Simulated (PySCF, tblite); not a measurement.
# C₉H₉F: infrared bands, NMR shifts and electronic excitations in gas and solvents

Aim: compute the infrared bands, NMR shifts and electronic excitations of C₉H₉F (`Fc1cccc(C2CC2)c1`), and see what a dielectric continuum does where one was used.

Computed with tblite 0.8.0 and PySCF 2.14.0, with density-fitted response routines of our own, on a single molecule, in the gas phase or a continuum. Atoms count from 0, in the outputs and in this text.

### 1 Starting geometry

19 atoms, charge 0, multiplicity 1; geometry from: force field or distance geometry start.

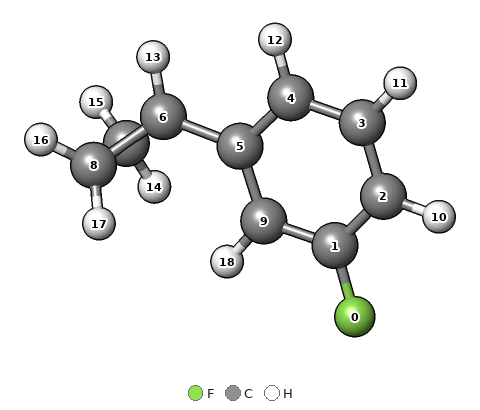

The starting geometry (fluorine green, carbon grey, hydrogen white), atoms numbered.

### 2 Optimising the geometry with GFN2-xTB

What the job is given:

```
{"job": {"kind": "relax", "xc": "GFN2-xTB", "basis": "xTB"}, "charge": 0, "multiplicity": 1}
F     -2.536000     2.237200    -0.670100
C     -2.008700     1.043400    -0.434300
C     -2.812400    -0.083800    -0.374900
C     -2.253800    -1.315000    -0.132400
C     -0.873000    -1.428700     0.088300
C     -0.025800    -0.304700     0.036000
C      1.470400    -0.474700     0.264400
C      2.485500     0.365600    -0.473400
C      2.281700     0.566900     0.997100
C     -0.633200     0.935400    -0.216600
H     -3.892200     0.021900    -0.541500
H     -2.881000    -2.214500    -0.082000
H     -0.454500    -2.409800     0.288500
H      1.789600    -1.505200     0.454700
H      2.131200     1.139400    -1.155600
H      3.392000    -0.121600    -0.788700
H      3.056200     0.231200     1.672500
H      1.792200     1.477400     1.323200
H     -0.037900     1.848700    -0.262600
```

Started as:

```sh
OMP_NUM_THREADS=1 python probes_run.py task.json out
```

One launch serves the whole session: the jobs run in the order shown.

What it wrote:

```text
step      E/eV     max force
  0    -777.10415    1.751
  1    -777.16167    0.694
  2    -777.18109    0.432
  3    -777.19706    0.324
  4    -777.20538    0.208
  5    -777.21039    0.189
  6    -777.21494    0.227
  7    -777.21967    0.245
  8    -777.22300    0.152
  9    -777.22467    0.083
 10    -777.22565    0.078
 11    -777.22652    0.076
 12    -777.22727    0.064
 13    -777.22776    0.052
 14    -777.22810    0.044
 15    -777.22840    0.046
 16    -777.22869    0.047
 17    -777.22890    0.031
 18    -777.22904    0.024
 19    -777.22915    0.028
 20    -777.22927    0.029
 21    -777.22942    0.030
 22    -777.22960    0.029
 23    -777.22979    0.035
 24    -777.22993    0.035
 25    -777.23002    0.033
 26    -777.23011    0.029
 27    -777.23022    0.033
 28    -777.23033    0.031
 29    -777.23042    0.018
 30    -777.23047    0.016
 31    -777.23050    0.012
 32    -777.23052    0.011
 33    -777.23054    0.009
```

Hardware: 1 thread of Intel Xeon at 2.50GHz, shared host.

The steps of the relaxation: (not every step is listed)

```
step  energy from step 0 (eV)  largest force (eV/Å)
   0                   0.0000                1.7512
   1                  -0.0575                0.6938
   2                  -0.0769                0.4324
   3                  -0.0929                0.3242
   4                  -0.1012                0.2078
   5                  -0.1062                0.1893
   6                  -0.1108                0.2274
   7                  -0.1155                0.2451
   8                  -0.1188                0.1522
  10                  -0.1215                0.0781
  12                  -0.1231                0.0635
  14                  -0.1240                0.0437
  16                  -0.1245                0.0471
  18                  -0.1249                0.0241
  20                  -0.1251                0.0294
  22                  -0.1255                0.0291
  24                  -0.1258                0.0350
  26                  -0.1260                0.0289
  28                  -0.1262                0.0314
  29                  -0.1263                0.0180
  30                  -0.1263                0.0159
  31                  -0.1264                0.0124
  32                  -0.1264                0.0110
  33                  -0.1264                0.0092
```

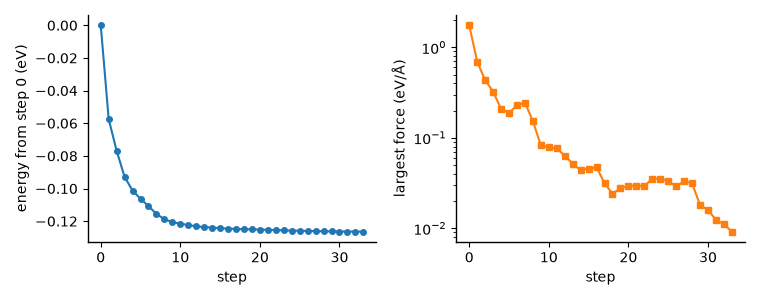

Energy and largest force along the relaxation.

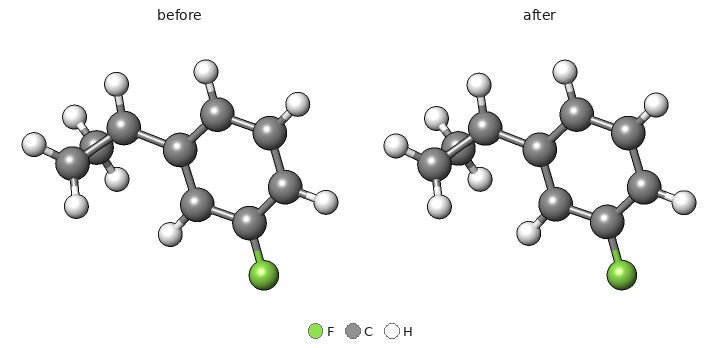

Before and after, at one scale.

Close pairs (by a distance rule), those that changed most:

```
  bond  before (Å)  after (Å)  change (Å)
 C5–C6       1.523      1.477      -0.046
 F0–C1       1.326      1.352      +0.026
 C3–C4       1.403      1.383      -0.020
C2–H10       1.098      1.078      -0.020
C3–H11       1.098      1.079      -0.018
 C1–C9       1.397      1.380      -0.016
 C4–C5       1.408      1.393      -0.015
C9–H18       1.091      1.078      -0.013
```

The final coordinates are the input of the step that follows.

### 3 Vibrational analysis with GFN2-xTB

What the job is given:

```
{"job": {"kind": "ir", "xc": "GFN2-xTB", "basis": "xTB"}, "charge": 0, "multiplicity": 1}
F     -2.479871     2.241059    -0.663321
C     -1.946799     1.023052    -0.415400
C     -2.781869    -0.077492    -0.373887
C     -2.212964    -1.313164    -0.118952
C     -0.850445    -1.429588     0.085507
C     -0.016027    -0.314932     0.042219
C      1.434632    -0.479397     0.265808
C      2.435528     0.370170    -0.475552
C      2.233849     0.575929     0.987242
C     -0.584400     0.929189    -0.213997
H     -3.841171     0.039326    -0.536339
H     -2.838325    -2.192159    -0.080242
H     -0.422093    -2.401216     0.283240
H      1.723900    -1.507197     0.450449
H      2.056606     1.112869    -1.160618
H      3.347319    -0.101876    -0.808947
H      3.006216     0.245854     1.665279
H      1.714901     1.461720     1.319687
H      0.011208     1.827105    -0.259636
```

What it wrote:

```text
mode    cm-1     km/mol
  1      67.9      0.25
  2     138.3      0.02
  3     162.8      0.31
  4     226.2      1.94
  5     329.2      0.14
  6     346.2      2.57
  7     420.1      3.69
  8     429.1      0.01
  9     488.7      4.48
 10     520.6      1.17
 11     582.8      3.14
 12     657.9      0.52
 13     702.5      6.45
 14     792.7     41.51
 15     805.2      0.34
 16     866.2      4.75
 17     877.5      0.75
 18     888.7      0.25
 19     903.0     36.11
 20     924.7      0.00
 21     955.1      1.02
 22     990.7     16.69
 23    1010.4     23.13
 24    1062.2      7.50
 25    1067.9      1.36
 26    1073.1     10.94
 27    1098.0      0.28
 28    1114.8      4.47
 29    1153.7     46.74
 30    1156.2      0.09
 31    1187.2      1.65
 32    1234.0      8.16
 33    1253.8     46.98
 34    1273.6      1.10
 35    1330.9      4.36
 36    1385.8      8.69
 37    1439.6      0.05
 38    1441.7     40.28
 39    1473.4     14.99
 40    1494.4     19.34
 41    1586.8     35.64
 42    1606.5     60.56
 43    3045.3     19.32
 44    3081.4     14.86
 45    3089.8     21.42
 46    3090.3     19.19
 47    3094.0     38.33
 48    3095.8     13.56
 49    3107.7     14.84
 50    3113.0     56.64
 51    3114.6     15.66
```

Which atoms move in the most intense modes:

```
cm⁻¹  km/mol                                   atoms
 793    41.5            H10 25 %, H12 22 %, H11 19 %
 903    36.1      C5 12 %, F0 12 %, C9 12 %, C4 11 %
1154    46.7             H18 35 %, H12 16 %, C1 14 %
1254    47.0                        C1 22 %, C5 11 %
1442    40.3               C1 24 %, C5 20 %, C9 10 %
1606    60.6      C4 22 %, C1 21 %, C9 21 %, C3 19 %
3094    38.3                      H11 65 %, H12 22 %
3113    56.6  H17 24 %, H14 23 %, H16 15 %, H15 15 %
```

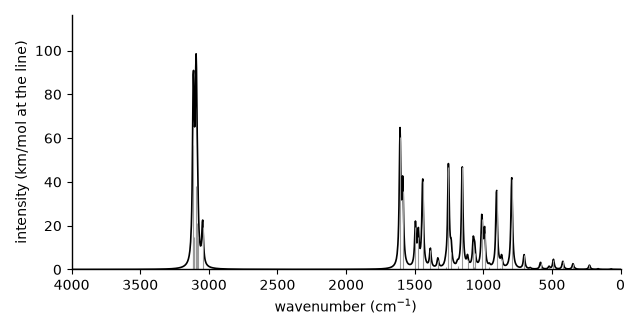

The infrared spectrum from these modes, unscaled. Lines are broadened to a width of 14 cm⁻¹ (Lorentzian).

### 4 Relaxing the molecule at PBE0-D3(BJ)/def2-SVP

What the job is given:

```
{"job": {"xc": "PBE0", "basis": "def2-SVP", "d3": "d3bj", "grid": 1, "shake": 0.01, "kind": "geom"}, "charge": 0, "multiplicity": 1}
F     -2.459460     2.215500    -0.659140
C     -1.952480     1.018530    -0.417560
C     -2.802070    -0.079810    -0.382540
C     -2.179730    -1.310910    -0.122480
C     -0.853260    -1.436270     0.074960
C     -0.019940    -0.310110     0.039830
C      1.444210    -0.481400     0.266050
C      2.450990     0.375620    -0.480600
C      2.232020     0.581330     1.006590
C     -0.587100     0.926750    -0.203970
H     -3.850040     0.036410    -0.527510
H     -2.832520    -2.191240    -0.073540
H     -0.450370    -2.391000     0.273640
H      1.707210    -1.504430     0.457450
H      2.052160     1.102100    -1.160360
H      3.346790    -0.087820    -0.801470
H      3.008150     0.256970     1.663220
H      1.705640     1.467560     1.325510
H      0.009060     1.819280    -0.257340
```

What it wrote:

```text
step   0  E = -447.36763145  max force = 0.056021
step   1  E = -447.37426522  max force = 0.010023
step   2  E = -447.37451087  max force = 0.005114
step   3  E = -447.37452761  max force = 0.004336
step   4  E = -447.37469555  max force = 0.000715
step   5  E = -447.37470218  max force = 0.001094
step   6  E = -447.37472535  max force = 0.000350
step   7  E = -447.37474902  max force = 0.000874
step   8  E = -447.37476389  max force = 0.001141
step   9  E = -447.37478278  max force = 0.000871
step  10  E = -447.37478782  max force = 0.000317
optimisation converged
```

Run time: 7.7 min. Hardware: 1 thread of Intel Xeon at 2.50GHz, shared host; peak memory 0.79 GiB.

Along the way:

```csv
step,energy from step 0 (eV),largest force component (eV/Å)
0,0.0000,2.8807
1,-0.1805,0.5154
2,-0.1872,0.2630
3,-0.1877,0.2230
4,-0.1922,0.0368
5,-0.1924,0.0563
6,-0.1930,0.0180
7,-0.1937,0.0449
8,-0.1941,0.0587
9,-0.1946,0.0448
10,-0.1947,0.0163
```

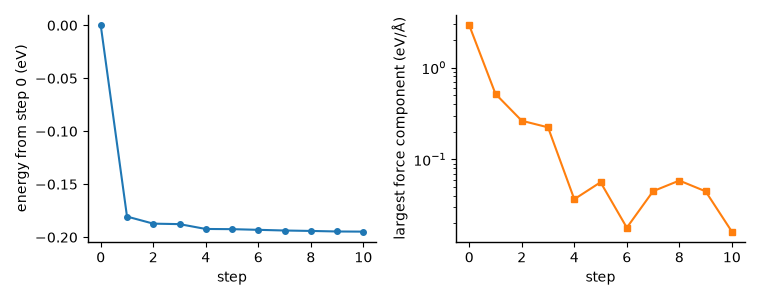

Energy and force, step by step.

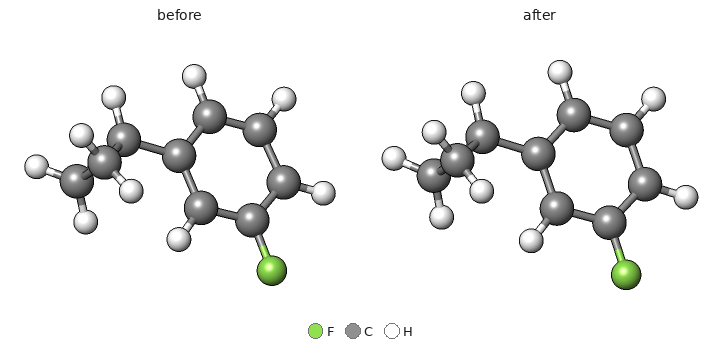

Before and after, at one scale.

Distances of close pairs at the start and the end, largest changes first:

```
  bond  before (Å)  after (Å)  change (Å)
 C3–C4       1.347      1.394      +0.047
C4–H12       1.055      1.092      +0.037
C7–H15       1.058      1.093      +0.035
C2–H10       1.064      1.091      +0.027
 C7–C8       1.517      1.491      -0.026
C8–H16       1.067      1.093      +0.026
C7–H14       1.072      1.094      +0.022
C6–H13       1.073      1.094      +0.020
```

The final coordinates are the input of the step that follows.

```csv
at the end point,value
"rotational constants (GHz, main isotopes)","2.484, 0.933, 0.716"
dipole moment (D),1.74
```

### 5 NMR shieldings: PBE0/pcSseg-1

What the job is given:

```
{"job": {"kind": "nmr", "xc": "PBE0", "basis": "pcSseg-1"}, "charge": 0, "multiplicity": 1}
F     -2.370543     2.329951    -0.744531
C     -1.909920     1.121621    -0.417758
C     -2.813436     0.082454    -0.228296
C     -2.307045    -1.169898     0.109497
C     -0.935043    -1.368361     0.251765
C     -0.031982    -0.314952     0.059653
C      1.425015    -0.551590     0.220581
C      2.440451     0.190871    -0.610405
C      2.321352     0.488390     0.845735
C     -0.541172     0.945433    -0.280101
H     -3.882276     0.266596    -0.346765
H     -2.994665    -2.004837     0.263727
H     -0.553686    -2.357353     0.516277
H      1.672754    -1.591245     0.452626
H      2.058779     0.926357    -1.324212
H      3.310941    -0.366801    -0.965071
H      3.108154     0.143959     1.521752
H      1.852484     1.430019     1.145600
H      0.108882     1.807584    -0.443677
```

Method: GIAO PBE0/pcSseg-1 NMR shielding, non-relativistic, gas phase.

What it wrote:

```text
coarse grid: 16440 points
cycle   1  E = -447.4991115429  dE =  1.732e+00  |g| = 5.239e-01  |ddm| = 4.203e+00
cycle   2  E = -447.4778491433  dE =  2.126e-02  |g| = 6.437e-01  |ddm| = 1.039e+00
cycle   3  E = -447.5574318758  dE = -7.958e-02  |g| = 9.298e-02  |ddm| = 5.568e-01
cycle   4  E = -447.5592330065  dE = -1.801e-03  |g| = 4.352e-02  |ddm| = 1.318e-01
cycle   5  E = -447.5597088381  dE = -4.758e-04  |g| = 1.192e-02  |ddm| = 5.211e-02
cycle   6  E = -447.5597417303  dE = -3.289e-05  |g| = 3.448e-03  |ddm| = 1.667e-02
cycle   7  E = -447.5597444405  dE = -2.710e-06  |g| = 9.167e-04  |ddm| = 4.367e-03
final grid: 160824 points
cycle   8  E = -447.6259960642  dE = -4.943e-05  |g| = 9.193e-03  |ddm| = 5.382e-02
cycle   9  E = -447.6259854010  dE =  1.066e-05  |g| = 1.187e-02  |ddm| = 2.119e-02
cycle  10  E = -447.6260168952  dE = -3.149e-05  |g| = 1.646e-03  |ddm| = 1.255e-02
cycle  11  E = -447.6260174306  dE = -5.354e-07  |g| = 3.505e-04  |ddm| = 1.843e-03
cycle  12  E = -447.6260174558  dE = -2.521e-08  |g| = 1.781e-04  |ddm| = 4.565e-04
cycle  13  E = -447.6260174632  dE = -7.425e-09  |g| = 2.998e-05  |ddm| = 1.989e-04
cycle  14  E = -447.6260174634  dE = -1.830e-10  |g| = 1.082e-05  |ddm| = 3.749e-05
converged SCF energy = -447.6260174634

GIAO shielding tensors (ppm)
atom      isotropic    diamagn.    paramagn.     s11        s22        s33       span
  0 F      289.253     477.192    -187.940    214.562    291.922    361.275    146.713
  1 C       13.063     252.198    -239.135    -77.408     31.293     85.304    162.712
  2 C       66.979     257.522    -190.543    -16.575     52.343    165.168    181.743
  3 C       49.549     255.748    -206.199    -57.597     34.327    171.918    229.515
  4 C       55.807     251.510    -195.704    -49.067     56.388    160.098    209.165
  5 C       30.666     256.308    -225.643    -56.249    -16.281    164.527    220.777
  6 C      167.033     244.665     -77.632    134.438    145.862    220.799     86.362
  7 C      170.284     254.168     -83.885    136.296    170.816    203.739     67.444
  8 C      169.309     254.115     -84.805    133.434    170.951    203.543     70.108
  9 C       72.659     255.677    -183.018    -10.408     58.244    170.140    180.549
 10 H       24.341      28.430      -4.089     20.825     25.330     26.869      6.044
 11 H       23.965      29.384      -5.419     20.526     24.958     26.412      5.886
 12 H       24.106      32.826      -8.720     20.571     23.234     28.513      7.942
 13 H       29.715      32.400      -2.685     21.579     28.768     38.799     17.220
 14 H       30.581      31.476      -0.895     24.408     29.434     37.901     13.493
 15 H       30.185      29.839       0.346     24.118     26.146     40.291     16.174
 16 H       30.181      29.883       0.298     24.184     26.093     40.268     16.084
 17 H       30.667      31.418      -0.751     24.582     29.562     37.858     13.276
 18 H       24.985      32.974      -7.989     20.164     22.753     32.038     11.874
```

Wall time 94 s (1 thread of Intel Xeon at 2.50GHz, shared host); peak memory 0.92 GiB.

Shifts follow as δ = σ(reference) − σ, with reference shieldings (ppm) from runs at the same level and on the same kind of geometry: ¹H TMS 31.27, ¹³C TMS 184.4, ¹⁹F CFCl3 177.2. The references are single molecules in the gas phase, so shifts against H2O, NH3, PH3, H3PO4 or CFCl3 are not on the usual liquid scales and can be off by tens of ppm. Atoms listed in one row are averaged.

```csv
atoms,environment,σ (ppm),δ (ppm),δ scaled to CDCl3
C1,aromatic carbon bearing fluorine,13.1,171.3,165.9
C5,substituted aromatic carbon,30.7,153.7,148.8
C3,aromatic CH,49.5,134.9,130.4
C4,aromatic CH,55.8,128.6,124.4
C2,aromatic CH,67.0,117.4,113.5
C9,aromatic CH,72.7,111.7,108.0
C6,three-membered-ring carbon,167.0,17.4,16.4
"C7, C8",three-membered-ring carbon,169.8,14.6,13.7
H11,hydrogen on an aromatic CH,23.97,7.30,7.14
H12,hydrogen on an aromatic CH,24.11,7.16,7.00
H10,hydrogen on an aromatic CH,24.34,6.93,6.78
H18,hydrogen on an aromatic CH,24.98,6.28,6.17
H13,hydrogen on a three-membered-ring carbon,29.72,1.55,1.69
"H15, H16",hydrogen on a three-membered-ring carbon,30.18,1.08,1.24
"H14, H17",hydrogen on a three-membered-ring carbon,30.62,0.64,0.83
F0,aryl fluorine,289.3,-112.0,–
```

The scaled column applies a straight-line fit of computed shieldings to shifts measured in CDCl3, and one for carbons that bear F (root-mean-square error 0.21 ppm for H, 2.0 ppm for C).

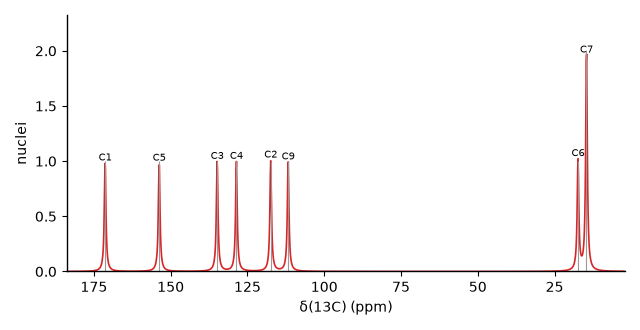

¹³C lines at the computed shifts, without couplings. Lines are broadened to a width of 0.63 ppm (Lorentzian).

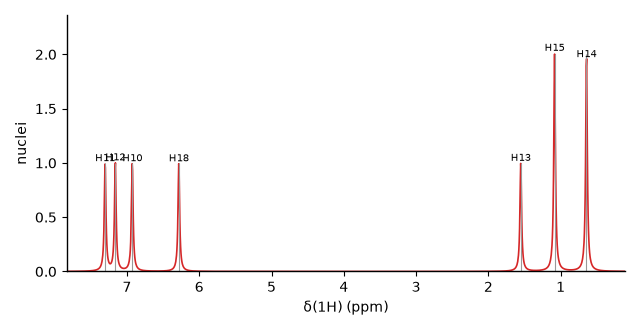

¹H lines at the computed shifts, without couplings. Lines are broadened to a width of 0.03 ppm (Lorentzian).

The run also stored atomic charges by several schemes (e):

| atoms | Mulliken | IAO | Hirshfeld | ESP fit |
| --- | --- | --- | --- | --- |
| F0 | -0.28 | -0.27 | -0.08 | -0.21 |
| C1 | 0.34 | 0.30 | 0.09 | 0.39 |
| C2 | -0.15 | -0.20 | -0.08 | -0.33 |
| C3 | -0.07 | -0.14 | -0.04 | -0.08 |
| C4 | -0.04 | -0.17 | -0.06 | -0.30 |
| C5 | -0.10 | 0.03 | 0.01 | 0.21 |
| C6 | -0.22 | -0.13 | -0.04 | -0.18 |
| C7, C8 | -0.18 | -0.28 | -0.08 | -0.29 |
| C9 | -0.17 | -0.21 | -0.07 | -0.37 |

ESP fit charges:

F0 -0.21; C1 0.39; C2 -0.33; C3 -0.08; C4 -0.30; C5 0.21; C6 -0.18; C7 -0.30; C8 -0.28; C9 -0.37; H10 0.19; H11 0.15; H12 0.16; H13 0.16; H14 0.13; H15 0.16; H16 0.15; H17 0.13; H18 0.22

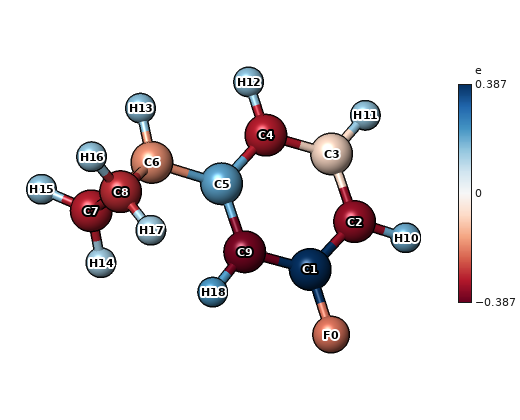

ESP fit charges, as colours on the atoms.

Mayer bond orders: F0–C1 0.89, C1–C2 1.43, C2–C3 1.41, C3–C4 1.44, C4–C5 1.40, C5–C6 1.03, C6–C7 0.94, C7–C8 0.97, C5–C9 1.35, C9–C1 1.45, C8–C6 0.93.

Ring of atoms C1, C2, C3, C4, C5, C9: NICS(0) -9.9, NICS(1) -11.0, NICS(1)zz -26.2 ppm (means of both faces).

Ring of atoms C6, C7, C8: NICS(0) -42.4, NICS(1) -7.7, NICS(1)zz -24.0 ppm (means of both faces).

In rings of three or four atoms NICS is ruled by the nearby σ bonds, so it says little on aromaticity.

### 6 TDDFT and polarisability: wB97X-D/def2-SVPD

Same as in step 5 but for these lines:

```diff
@@ -1,2 +1,2 @@
-{"job": {"kind": "nmr", "xc": "PBE0", "basis": "pcSseg-1"}, "charge": 0, "multiplicity": 1}
+{"job": {"kind": "uv", "xc": "wB97X-D", "basis": "def2-SVPD", "ip": true}, "charge": 0, "multiplicity": 1}
 F     -2.370543     2.329951    -0.744531
```

Method: TDDFT wB97X-D/def2-SVPD, vertical, gas phase, core orbitals frozen in the response.

What it wrote:

```text
coarse grid: 16440 points
cycle   1  E = -447.6094998377  dE =  2.085e+00  |g| = 4.790e-01  |ddm| = 1.182e+01
cycle   2  E = -447.6275401741  dE = -1.804e-02  |g| = 4.558e-01  |ddm| = 2.189e+00
cycle   3  E = -447.6621116869  dE = -3.457e-02  |g| = 6.167e-02  |ddm| = 9.114e-01
cycle   4  E = -447.6628231836  dE = -7.115e-04  |g| = 2.641e-02  |ddm| = 2.611e-01
cycle   5  E = -447.6629849177  dE = -1.617e-04  |g| = 5.050e-03  |ddm| = 1.174e-01
cycle   6  E = -447.6629911680  dE = -6.250e-06  |g| = 1.197e-03  |ddm| = 2.909e-02
final grid: 160824 points
cycle   7  E = -447.7335140872  dE = -1.346e-04  |g| = 6.356e-03  |ddm| = 4.575e-01
cycle   8  E = -447.7335156029  dE = -1.516e-06  |g| = 6.727e-03  |ddm| = 5.029e-02
cycle   9  E = -447.7335229483  dE = -7.345e-06  |g| = 5.215e-04  |ddm| = 1.101e-02
cycle  10  E = -447.7335230253  dE = -7.703e-08  |g| = 3.489e-04  |ddm| = 4.687e-03
cycle  11  E = -447.7335230550  dE = -2.966e-08  |g| = 4.965e-05  |ddm| = 1.407e-03
cycle  12  E = -447.7335230567  dE = -1.688e-09  |g| = 2.336e-05  |ddm| = 3.458e-04
cycle  13  E = -447.7335230570  dE = -3.155e-10  |g| = 1.143e-05  |ddm| = 1.715e-04
converged SCF energy = -447.7335230570

Static polarisability (au): isotropic 102.351, principal 70.318 103.336 133.398

Singlet excitations
state   eV       nm        f      main configurations
  1   5.2756    235.0   0.02937   H->L 0.52, H-1->L+1 0.18, H-1->L 0.15
  2   5.9338    208.9   0.09518   H-1->L 0.36, H->L+1 0.33, H->L 0.26
  3   6.7942    182.5   0.38088   H->L+1 0.50, H-1->L 0.41
  4   6.8928    179.9   0.79167   H-1->L+1 0.71, H->L 0.18
  5   7.2128    171.9   0.00122   H->L+2 0.75, H->L+4 0.08
  6   7.5932    163.3   0.00153   H->L+4 0.41, H->L+3 0.37
  7   7.6096    162.9   0.00023   H-1->L+2 0.52, H-1->L+4 0.26
  8   7.6979    161.1   0.01068   H-2->L 0.71, H-4->L 0.22
  9   7.8450    158.0   0.00897   H->L+4 0.32, H->L+3 0.28, H->L+6 0.14
 10   7.9075    156.8   0.03285   H-1->L+3 0.34, H->L+6 0.28, H->L+3 0.13

Triplet excitations (Tamm-Dancoff, eV): 4.1002 4.5736 4.7693 5.3010
Vertical ionisation energy (delta-SCF) = 8.6447 eV
```

Wall time 7.6 min (1 thread of Intel Xeon at 2.50GHz, shared host); peak memory 1.2 GiB.

The orbitals next to the gap, with their largest atomic shares:

```csv
orbital,eV,atoms
HOMO−3,-11.03,"C6 25 %, C8 13 %, C7 12 %"
HOMO−2,-10.68,"C7 32 %, C8 30 %, C6 14 %"
HOMO−1,-9.07,"C9 27 %, C3 19 %, C1 14 %"
HOMO,-8.59,"C2 19 %, C4 17 %, C5 16 %"
LUMO,1.20,"C3 19 %, C9 17 %, C5 17 %"
LUMO+1,1.63,"C1 21 %, C4 21 %, C5 13 %"
LUMO+2,2.43,"H13 10 %, C8 10 %, C7 10 %"
```

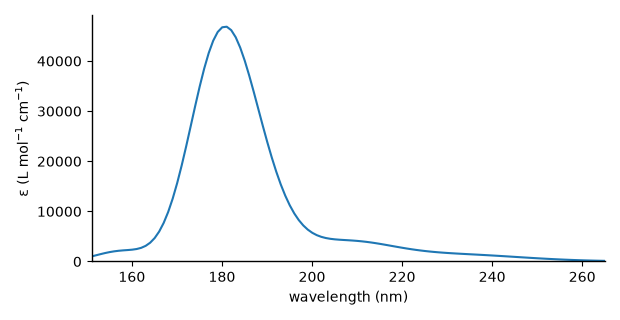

Absorption spectrum: each of the 10 states is a Gaussian band of 0.4 eV half-width at 1/e. Beyond the last state computed it falls off for lack of states.

Ground-state properties from the same run:

```
           property  computed
  dipole moment (D)      1.92
polarisability (Å³)     15.17
 HOMO–LUMO gap (eV)      9.79
      −ε(HOMO) (eV)      8.59
```

[end of part 1 of 2]
